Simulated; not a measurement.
# Pulling apart: C2, between Cu (111) faces with pyramids, part 3 of 6

Aim: conductance and force as the electrodes are drawn apart.

DFT PBE, plane waves, PAW; relaxation of a junction, electrodes held but for their tips (the session's first sound run).

So far, conductance (G₀): step 3 (the open system, displacement 0 Å) 0.329.

## Step 5: Transmission between the leads, displacement 0.3 Å

This step: DFT PBE, plane waves, PAW; transmission of a junction between electrodes.

The transmission is computed for this geometry in the same way.

input.yaml

```yaml
crystal:
  lattice:
    - [7.7003928471, 0.0, 0.0]
    - [3.8501964236, 6.6687358247, 0.0]
    - [0.0, 0.0, 24.0706238876]
  atoms:
    - { symbol: Cu, position: [0.722222222, 0.722222222, 3.0e-10] }
    - { symbol: Cu, position: [0.722222222, 0.055555556, 3.0e-10] }
    - { symbol: Cu, position: [0.722222222, 0.388888889, 3.0e-10] }
    - { symbol: Cu, position: [0.055555556, 0.722222222, 3.0e-10] }
    - { symbol: Cu, position: [0.0555555557, 0.0555555557, 3.0e-10] }
    - { symbol: Cu, position: [0.0555555557, 0.3888888887, 3.0e-10] }
    - { symbol: Cu, position: [0.388888889, 0.722222222, 3.0e-10] }
    - { symbol: Cu, position: [0.3888888887, 0.0555555557, 3.0e-10] }
    - { symbol: Cu, position: [0.388888889, 0.388888889, 3.0e-10] }
    - { symbol: Cu, position: [0.8333333333, 0.8333333333, 0.0870680168] }
    - { symbol: Cu, position: [0.833333333, 0.166666667, 0.0870680168] }
    - { symbol: Cu, position: [0.833333333, 0.5, 0.0870680168] }
    - { symbol: Cu, position: [0.166666667, 0.833333333, 0.0870680168] }
    - { symbol: Cu, position: [0.1666666667, 0.1666666667, 0.0870680168] }
    - { symbol: Cu, position: [0.166666667, 0.5, 0.0870680168] }
    - { symbol: Cu, position: [0.5, 0.833333333, 0.0870680168] }
    - { symbol: Cu, position: [0.5, 0.166666667, 0.0870680168] }
    - { symbol: Cu, position: [0.5, 0.5, 0.0870680168] }
    - { symbol: Cu, position: [0.9444444443, 0.9444444443, 0.1741360328] }
    - { symbol: Cu, position: [0.944444444, 0.277777778, 0.1741360328] }
    - { symbol: Cu, position: [0.9444444443, 0.6111111113, 0.1741360328] }
    - { symbol: Cu, position: [0.277777778, 0.944444444, 0.1741360328] }
    - { symbol: Cu, position: [0.277777778, 0.277777778, 0.1741360328] }
    - { symbol: Cu, position: [0.277777778, 0.611111111, 0.1741360328] }
    - { symbol: Cu, position: [0.6111111113, 0.9444444443, 0.1741360328] }
    - { symbol: Cu, position: [0.611111111, 0.277777778, 0.1741360328] }
    - { symbol: Cu, position: [0.611111111, 0.611111111, 0.1741360328] }
    - { symbol: Cu, position: [0.3942314887, 0.3942314887, 0.2591722767] }
    - { symbol: Cu, position: [0.7115370225, 0.3942314887, 0.2591722767] }
    - { symbol: Cu, position: [0.3942314887, 0.7115370225, 0.2591722767] }
    - { symbol: Cu, position: [0.5, 0.5, 0.351539231] }
    - { symbol: C, position: [0.5, 0.5, 0.4301825557] }
    - { symbol: C, position: [0.5, 0.5, 0.4827494279] }
    - { symbol: Cu, position: [0.5, 0.5, 0.5613927526] }
    - { symbol: Cu, position: [0.6057685113, 0.6057685113, 0.6537597069] }
    - { symbol: Cu, position: [0.2884629775, 0.6057685113, 0.6537597069] }
    - { symbol: Cu, position: [0.6057685113, 0.2884629775, 0.6537597069] }
    - { symbol: Cu, position: [0.388888889, 0.388888889, 0.7387959508] }
    - { symbol: Cu, position: [0.388888889, 0.722222222, 0.7387959508] }
    - { symbol: Cu, position: [0.3888888887, 0.0555555557, 0.7387959508] }
    - { symbol: Cu, position: [0.722222222, 0.388888889, 0.7387959508] }
    - { symbol: Cu, position: [0.722222222, 0.722222222, 0.7387959508] }
    - { symbol: Cu, position: [0.722222222, 0.055555556, 0.7387959508] }
    - { symbol: Cu, position: [0.0555555557, 0.3888888887, 0.7387959508] }
    - { symbol: Cu, position: [0.055555556, 0.722222222, 0.7387959508] }
    - { symbol: Cu, position: [0.0555555557, 0.0555555557, 0.7387959508] }
    - { symbol: Cu, position: [0.5, 0.5, 0.8258639668] }
    - { symbol: Cu, position: [0.5, 0.833333333, 0.8258639668] }
    - { symbol: Cu, position: [0.5, 0.166666667, 0.8258639668] }
    - { symbol: Cu, position: [0.833333333, 0.5, 0.8258639668] }
    - { symbol: Cu, position: [0.8333333333, 0.8333333333, 0.8258639668] }
    - { symbol: Cu, position: [0.833333333, 0.166666667, 0.8258639668] }
    - { symbol: Cu, position: [0.166666667, 0.5, 0.8258639668] }
    - { symbol: Cu, position: [0.166666667, 0.833333333, 0.8258639668] }
    - { symbol: Cu, position: [0.1666666667, 0.1666666667, 0.8258639668] }
    - { symbol: Cu, position: [0.611111111, 0.611111111, 0.9129319833] }
    - { symbol: Cu, position: [0.6111111113, 0.9444444443, 0.9129319833] }
    - { symbol: Cu, position: [0.611111111, 0.277777778, 0.9129319833] }
    - { symbol: Cu, position: [0.9444444443, 0.6111111113, 0.9129319833] }
    - { symbol: Cu, position: [0.9444444443, 0.9444444443, 0.9129319833] }
    - { symbol: Cu, position: [0.944444444, 0.277777778, 0.9129319833] }
    - { symbol: Cu, position: [0.277777778, 0.611111111, 0.9129319833] }
    - { symbol: Cu, position: [0.277777778, 0.944444444, 0.9129319833] }
    - { symbol: Cu, position: [0.277777778, 0.277777778, 0.9129319833] }
kpoints:
  mp_grid: { grid: [4, 4, 1] }
scf:
  occupations: { method: fermi_dirac, width: 0.1 }
hamiltonian:
  xc: pbe
output:
  transmission:
    leads: [[55, 0]]
    e_range: [-0.42, 0.42]
    de: 0.035
    kmesh: [4, 4]
  write_potential: true
  write_density: true
  volumetric_format: npy
```

Run with:

```console
$ dft run input.yaml --threads 16 --pin off --max-ram 61440MiB --backend cuda --events-out ev --progress --plain --runs-dir out --max-vram 78GiB
```

Numbers of over 12 decimals in the logs are rounded to 6 here.

Output:

```text
[...]
Crystal: 64 atoms, lattice volume = 1236.072 Å³
Basis set: ecut = 420 eV, 24135 PW (Γ)
Bands: 712, of which v1, the nominal top of the filled ones, is band 593 counted from 1 (592 counted from 0)
Symmetry: 12 space group operations
[...]
k-points: 4 of 16
[...]
SCF iter   1: F=—  HF=-411246.432035 eV  |F-HF|=—  |Δ(HF+E_count)|=         —  Δρ=4.13e-3  dr2=6.07e-1  ethr=1.77e-3  ⟨swp⟩=6.0  Hψ=10854  notcnv=0  defer=219
[...]
SCF iter   6: F=—  HF=-411246.377748 eV  |F-HF|=—  |Δ(HF+E_count)|=   1.19e-2  Δρ=3.07e-4  dr2=7.50e-4  ethr=3.79e-7  ⟨swp⟩=3.0  Hψ=4184  notcnv=0  defer=340
[...]
SCF iter  10: F=—  HF=-411246.371829 eV  |F-HF|=—  |Δ(HF+E_count)|=   4.24e-7  Δρ=9.16e-6  dr2=7.88e-7  ethr=6.98e-10  ⟨swp⟩=2.0  Hψ=3826  notcnv=0  defer=340
[...]
SCF iter  12: F=-411246.371829 eV  HF=-411246.371829 eV  |F-HF|=2.13e-8  |Δ(HF+E_count)|=   2.03e-8  Δρ=1.50e-6  dr2=3.35e-8  ethr=8.43e-12  ⟨swp⟩=11.5  Hψ=13221  notcnv=0
SCF 1 converged in 12 iterations: F = -411246.371829 eV  dr2 = 3.35e-8
[...]
transmission: 31 of 124 steps passed
transmission: 44 of 124 steps passed
[...]
transmission: 124 of 124 steps passed
[...]
SCF converged after 12 iterations
[...]
--- Transmission ---
  basis      : 451 plane waves across, 31 finite elements along
  points     : 4, standing for a mesh of 4 x 4
  on the GPU : 4 of these points
[...]
filled         : 15.7 meV over the level at which it is neutral
    channels       : 7.312500e0 a spin
[...]
junction   : crystal 0 to crystal 0, -0.35 to 21.62 Å
    transmission   : 3.659599e-1 a spin
[...]
resistance     : 1.7752e-2 Ω µm² beyond half of each lead's own
```

Wall time 31 s (1 × NVIDIA GB200 with 16 threads of Arm Neoverse V2, shared host); peak memory 5.1 GiB.

This step gave:

| Quantity | Value |
| --- | --- |
| energy at zero smearing | -411245.9624 eV |
| transmission at the Fermi level | 0.3660 |
| step of the lead's Hamiltonian | 31.8 meV |
| conductance | 0.3552 G₀ |
| conductance of the bulk lead, a 3×3 cell, mean over the mesh | 7.302 G₀ |

Transmission, one spin against energy, zero at the Fermi level:

```csv
energy (eV),"transmission, one spin"
-0.420,1.66
-0.385,2.03
-0.315,0.676
-0.245,0.374
-0.140,0.247
-0.035,0.316
0.000,0.366
0.035,0.400
0.070,0.405
0.140,0.351
0.245,0.237
0.315,0.183
0.420,0.137
```

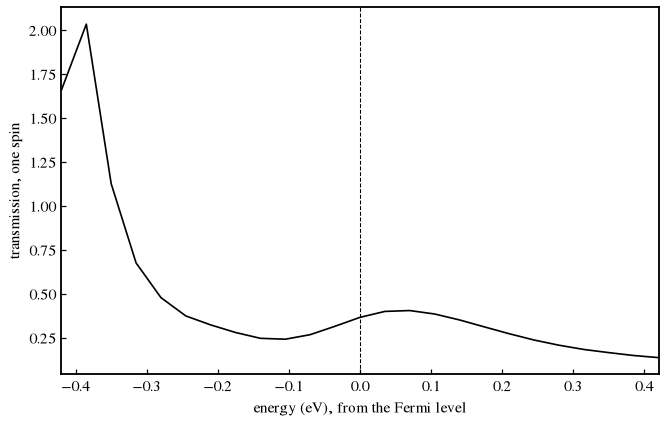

Transmission, one spin, plotted against energy.

The conductance is 0.355 G₀. The conductance is 1.1 times that of the last run that gave one. The lead's Hamiltonian steps by 31.8 meV, which the program calls too much for a lead. The largest term of the program's error estimate is 35 %, from the k-mesh.

## Step 6: Relaxation of the scattering region, displacement 0.6 Å

This step: DFT PBE, plane waves, PAW; relaxation of a junction, electrodes held but for their tips.

The electrodes are moved to a displacement of 0.6 Å, starting from the last relaxed geometry, with the added length put in thirds behind each tip atom and into one gap between the tips; the free atoms then relax.

The cell differs from the one that the last finished run ended in (c 24.071 → 24.371 Å).

input.yaml

```yaml
crystal:
  lattice:
    - [7.7003928471, 0.0, 0.0]
    - [3.8501964236, 6.6687358247, 0.0]
    - [0.0, 0.0, 24.3706238876]
  atoms:
    - { symbol: Cu, position: [0.722222222, 0.722222222, 0.0] }
    - { symbol: Cu, position: [0.722222222, 0.055555556, 0.0] }
    - { symbol: Cu, position: [0.722222222, 0.388888889, 0.0] }
    - { symbol: Cu, position: [0.055555556, 0.722222222, 0.0] }
    - { symbol: Cu, position: [0.055555556, 0.055555556, 0.0] }
    - { symbol: Cu, position: [0.055555556, 0.388888889, 0.0] }
    - { symbol: Cu, position: [0.388888889, 0.722222222, 0.0] }
    - { symbol: Cu, position: [0.388888889, 0.055555556, 0.0] }
    - { symbol: Cu, position: [0.388888889, 0.388888889, 0.0] }
    - { symbol: Cu, position: [0.833333333, 0.833333333, 0.085996218] }
    - { symbol: Cu, position: [0.833333333, 0.166666667, 0.085996218] }
    - { symbol: Cu, position: [0.833333333, 0.5, 0.085996218] }
    - { symbol: Cu, position: [0.166666667, 0.833333333, 0.085996218] }
    - { symbol: Cu, position: [0.166666667, 0.166666667, 0.085996218] }
    - { symbol: Cu, position: [0.166666667, 0.5, 0.085996218] }
    - { symbol: Cu, position: [0.5, 0.833333333, 0.085996218] }
    - { symbol: Cu, position: [0.5, 0.166666667, 0.085996218] }
    - { symbol: Cu, position: [0.5, 0.5, 0.085996218] }
    - { symbol: Cu, position: [0.944444444, 0.944444444, 0.171992435] }
    - { symbol: Cu, position: [0.944444444, 0.277777778, 0.171992435] }
    - { symbol: Cu, position: [0.944444444, 0.611111111, 0.171992435] }
    - { symbol: Cu, position: [0.277777778, 0.944444444, 0.171992435] }
    - { symbol: Cu, position: [0.277777778, 0.277777778, 0.171992435] }
    - { symbol: Cu, position: [0.277777778, 0.611111111, 0.171992435] }
    - { symbol: Cu, position: [0.611111111, 0.944444444, 0.171992435] }
    - { symbol: Cu, position: [0.611111111, 0.277777778, 0.171992435] }
    - { symbol: Cu, position: [0.611111111, 0.611111111, 0.171992435] }
    - { symbol: Cu, position: [0.394231489, 0.394231489, 0.255981891] }
    - { symbol: Cu, position: [0.711537023, 0.394231489, 0.255981891] }
    - { symbol: Cu, position: [0.394231489, 0.711537023, 0.255981891] }
    - { symbol: Cu, position: [0.5, 0.5, 0.351315118] }
    - { symbol: C, position: [0.5, 0.5, 0.428990351] }
    - { symbol: C, position: [0.5, 0.5, 0.485013431] }
    - { symbol: Cu, position: [0.5, 0.5, 0.562688664] }
    - { symbol: Cu, position: [0.605768511, 0.605768511, 0.658021891] }
    - { symbol: Cu, position: [0.288462977, 0.605768511, 0.658021891] }
    - { symbol: Cu, position: [0.605768511, 0.288462977, 0.658021891] }
    - { symbol: Cu, position: [0.388888889, 0.388888889, 0.742011347] }
    - { symbol: Cu, position: [0.388888889, 0.722222222, 0.742011347] }
    - { symbol: Cu, position: [0.388888889, 0.055555556, 0.742011347] }
    - { symbol: Cu, position: [0.722222222, 0.388888889, 0.742011347] }
    - { symbol: Cu, position: [0.722222222, 0.722222222, 0.742011347] }
    - { symbol: Cu, position: [0.722222222, 0.055555556, 0.742011347] }
    - { symbol: Cu, position: [0.055555556, 0.388888889, 0.742011347] }
    - { symbol: Cu, position: [0.055555556, 0.722222222, 0.742011347] }
    - { symbol: Cu, position: [0.055555556, 0.055555556, 0.742011347] }
    - { symbol: Cu, position: [0.5, 0.5, 0.828007564] }
    - { symbol: Cu, position: [0.5, 0.833333333, 0.828007564] }
    - { symbol: Cu, position: [0.5, 0.166666667, 0.828007564] }
    - { symbol: Cu, position: [0.833333333, 0.5, 0.828007564] }
    - { symbol: Cu, position: [0.833333333, 0.833333333, 0.828007564] }
    - { symbol: Cu, position: [0.833333333, 0.166666667, 0.828007564] }
    - { symbol: Cu, position: [0.166666667, 0.5, 0.828007564] }
    - { symbol: Cu, position: [0.166666667, 0.833333333, 0.828007564] }
    - { symbol: Cu, position: [0.166666667, 0.166666667, 0.828007564] }
    - { symbol: Cu, position: [0.611111111, 0.611111111, 0.914003782] }
    - { symbol: Cu, position: [0.611111111, 0.944444444, 0.914003782] }
    - { symbol: Cu, position: [0.611111111, 0.277777778, 0.914003782] }
    - { symbol: Cu, position: [0.944444444, 0.611111111, 0.914003782] }
    - { symbol: Cu, position: [0.944444444, 0.944444444, 0.914003782] }
    - { symbol: Cu, position: [0.944444444, 0.277777778, 0.914003782] }
    - { symbol: Cu, position: [0.277777778, 0.611111111, 0.914003782] }
    - { symbol: Cu, position: [0.277777778, 0.944444444, 0.914003782] }
    - { symbol: Cu, position: [0.277777778, 0.277777778, 0.914003782] }
kpoints:
  mp_grid: { grid: [2, 2, 1] }
scf:
  occupations: { method: fermi_dirac, width: 0.1 }
hamiltonian:
  xc: pbe
relax:
  constraints:
    - { sites: [0, 1, 2, 3, 4, 5, 6, 7, 8, 9, 10, 11, 12, 13, 14, 15, 16, 17, 18, 19, 20, 21, 22, 23, 24, 25, 26, 37, 38, 39, 40, 41, 42, 43, 44, 45, 46, 47, 48, 49, 50, 51, 52, 53, 54, 55, 56, 57, 58, 59, 60, 61, 62, 63] }
  f_tol: 0.05
  max_steps: 45
```

Output:

```text
[...]
Crystal: 64 atoms, lattice volume = 1251.477 Å³
Basis set: ecut = 420 eV, 24471 PW (Γ), exchange–correlation on 108×108×360 points (8 copies of the dense FFT grid, shifted against one another)
Bands: 712, of which v1, the nominal top of the filled ones, is band 593 counted from 1 (592 counted from 0)
Symmetry: 12 space group operations
[...]
k-points: 2 of 4
[...]
- { symbol: Cu, position: [0.833333, 0.833333, 0.085996] }
    - { symbol: Cu, position: [0.833333333, 0.166667, 0.085996] }
    - { symbol: Cu, position: [0.833333, 0.500000, 0.085996] }
[...]
- { symbol: C, position: [0.5, 0.500000, 0.430986] }
    - { symbol: C, position: [0.5, 0.500000, 0.483018] }
[...]
- { symbol: Cu, position: [0.944444444, 0.277778, 0.914004] }
    - { symbol: Cu, position: [0.277777778, 0.611111, 0.914004] }
    - { symbol: Cu, position: [0.277778, 0.944444, 0.914004] }
    - { symbol: Cu, position: [0.277778, 0.277778, 0.914004] }
[key lines of the parts left out:]
SCF converged after 5 iterations
```

Wall time 5.2 s (1 × NVIDIA GB200 with 16 threads); peak memory 1.6 GiB.

Relaxation path:

```csv
step,energy less that of the first step (eV),largest force component (eV/Å)
1,0.0000,5.0374
2,-0.2482,1.6965
3,-0.2697,0.3997
4,-0.2714,0.0397
5,-0.2714,0.0393
```

The run keeps the 12 symmetry operations that it works with, so distortions that break them were not tested.

The atoms that moved most (Å):

```csv
atom,dx,dy,dz,length
C33,0.000,0.000,-0.049,0.049
C32,0.000,0.000,0.049,0.049
Cu34,0.000,0.000,-0.037,0.037
Cu31,0.000,0.000,0.037,0.037
Cu37,0.000,0.004,-0.015,0.015
Cu36,0.004,-0.002,-0.015,0.015
Cu29,-0.004,0.002,0.015,0.015
Cu30,0.000,-0.004,0.015,0.015
```

The largest force component on a free atom ends at 0.039 eV/Å, under the limit of 0.05. The apex atoms end 5.08 Å apart, and their nearest bridge atoms lie at 1.90 Å (Cu–C) and 1.90 Å (Cu–C).

(Continued in part 4 of 6.)

[Logs are printed without paths, hosts, clocks, repeated set-up lines and the standing remarks that a program may print on its own settings, such as how far it seeks lower states.]

[Hosts, paths, dates, database ids (printed as entryN), source tags and the programs' standing remarks are cut or masked in the printed files.]
